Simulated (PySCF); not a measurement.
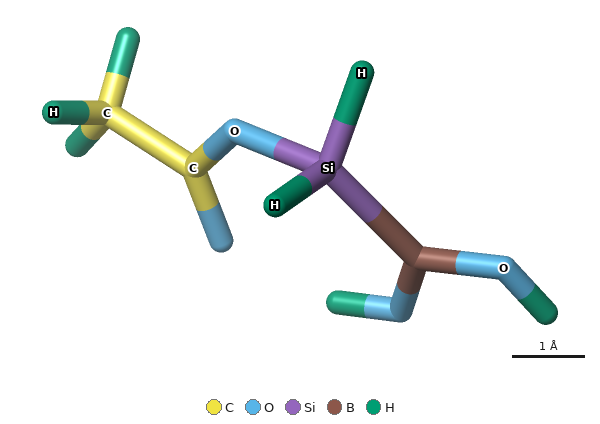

*The input geometry (stick view, seen at a tilt).*

# Run report: C$_{2}$H$_{7}$BO$_{4}$Si, NMR shielding calculation

C$_{2}$H$_{7}$BO$_{4}$Si, SMILES CC(=O)O[SiH2]B(O)O, computed with GIAO wB97X/def2-SVP NMR shielding, non-relativistic, IEF-PCM acetone (PySCF 2.14.0).

The geometry comes from this level: GFN2-xTB. It belongs to a series of runs on one base structure; here: solvent acetone; wB97X/def2-SVP; level_shift 0.1. Figures and captions count atoms from 1; the log counts them from 0 in places.

## Log
```
final grid: 127992 points
cycle   1  E = -695.0283320013  dE =  1.420e+00  |g| = 1.221e+00  |ddm| = 3.885e+00
cycle   2  E = -695.1316183893  dE = -1.033e-01  |g| = 1.095e+00  |ddm| = 1.603e+00
cycle   3  E = -695.3336874422  dE = -2.021e-01  |g| = 9.540e-02  |ddm| = 6.741e-01
cycle   4  E = -695.3356236876  dE = -1.936e-03  |g| = 4.947e-02  |ddm| = 1.129e-01
cycle   5  E = -695.3361332948  dE = -5.096e-04  |g| = 9.908e-03  |ddm| = 4.848e-02
cycle   6  E = -695.3361701392  dE = -3.684e-05  |g| = 2.811e-03  |ddm| = 1.744e-02
cycle   7  E = -695.3361744206  dE = -4.281e-06  |g| = 1.482e-03  |ddm| = 6.876e-03
cycle   8  E = -695.3361753118  dE = -8.912e-07  |g| = 3.978e-04  |ddm| = 2.787e-03
cycle   9  E = -695.3361754267  dE = -1.149e-07  |g| = 1.463e-04  |ddm| = 1.190e-03
cycle  10  E = -695.3361754413  dE = -1.454e-08  |g| = 4.510e-05  |ddm| = 4.129e-04
cycle  11  E = -695.3361754429  dE = -1.660e-09  |g| = 1.424e-05  |ddm| = 1.418e-04
cycle  12  E = -695.3361754431  dE = -1.612e-10  |g| = 7.479e-06  |ddm| = 4.325e-05
level shift removed, Fock matrix diagonalised once more
converged SCF energy = -695.3361754431

GIAO shielding tensors (ppm)
atom      isotropic    diamagn.    paramagn.     s11        s22        s33       span
  0 C      176.115     249.174     -73.059    154.347    168.451    205.546     51.199
  1 C       24.941     256.169    -231.228    -58.899     37.700     96.023    154.922
  2 O      -25.679     401.414    -427.093   -252.433   -109.227    284.624    537.058
  3 O      176.965     402.717    -225.752     48.882    215.044    266.968    218.086
  4 Si     446.401     883.017    -436.616    377.007    436.435    525.762    148.755
  5 B       84.710     204.910    -120.200     68.446     76.461    109.224     40.778
  6 O      226.754     375.531    -148.777    108.905    258.941    312.416    203.510
  7 O      191.514     390.857    -199.343     49.830    247.816    276.896    227.066
  8 H       29.656      28.742       0.914     26.115     28.581     34.272      8.158
  9 H       30.194      28.373       1.820     25.835     28.820     35.926     10.091
 10 H       29.681      29.491       0.190     26.039     28.731     34.274      8.234
 11 H       27.014      31.640      -4.626     23.018     26.569     31.455      8.437
 12 H       26.878      31.499      -4.621     22.938     26.208     31.488      8.549
 13 H       26.797      27.691      -0.894     21.625     22.403     36.363     14.737
 14 H       23.240      34.919     -11.678     14.028     21.255     34.438     20.411
```

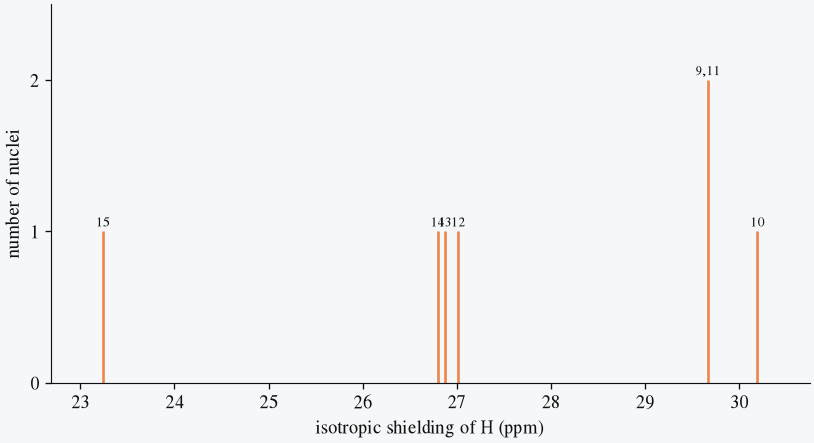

*Isotropic shieldings of the hydrogen nuclei in this fixed geometry, labelled by atom number; shielding grows to the right, so chemical shift grows to the left.*

The least shielded is H15 (23.2 ppm), the most shielded H10 (30.2 ppm).

This output came from the following input.

## The input
```
{"job": {"kind": "nmr", "xc": "wB97X", "basis": "def2-SVP", "solvent": "acetone", "pop": false, "scf": {"level_shift": 0.1}}, "charge": 0, "multiplicity": 1}
C      2.847235    -0.143873    -0.198119
C      1.348356    -0.187733    -0.332198
O      0.767606    -0.957270    -1.064970
O      0.742902     0.689209     0.428465
Si    -0.897499     1.110721     0.573712
B     -2.192371    -0.278433     0.006240
O     -3.465961    -0.119542     0.447806
O     -1.940119    -1.343791    -0.782653
H      3.200649     0.836285    -0.510651
H      3.299282    -0.916854    -0.811822
H      3.119144    -0.282597     0.845505
H     -0.831669     1.469757     1.993919
H     -0.901805     2.372338    -0.187437
H     -4.072669    -0.799099     0.143126
H     -1.027494    -1.441131    -1.089802
```

The first line tells a small driver script what to run in PySCF; the rest is the geometry in Å.

Run as:
```bash
OMP_NUM_THREADS=1 python <driver script> task.json out
```

## Results in brief

- outcome: converged
- total energy: −695.336175 hartree
- HOMO: −10.56 eV
- LUMO: 2.01 eV
- dipole moment: 1.34 D
- isotropic shielding, C: 24.9 to 176.1 ppm
- isotropic shielding, O: −25.7 to 226.8 ppm
- isotropic shielding, Si: 446.4 ppm
- isotropic shielding, B: 84.7 ppm
- isotropic shielding, H: 23.2 to 30.2 ppm
- hardware: 1 CPU thread, shared host
- wall time: 21 s
- peak memory: 0.87 GiB

## Notes

Settings chosen away from the usual ones: solvent acetone; wB97X/def2-SVP; level_shift 0.1.

Hardware: one thread of Arm Neoverse V2. The machine was shared with other jobs.
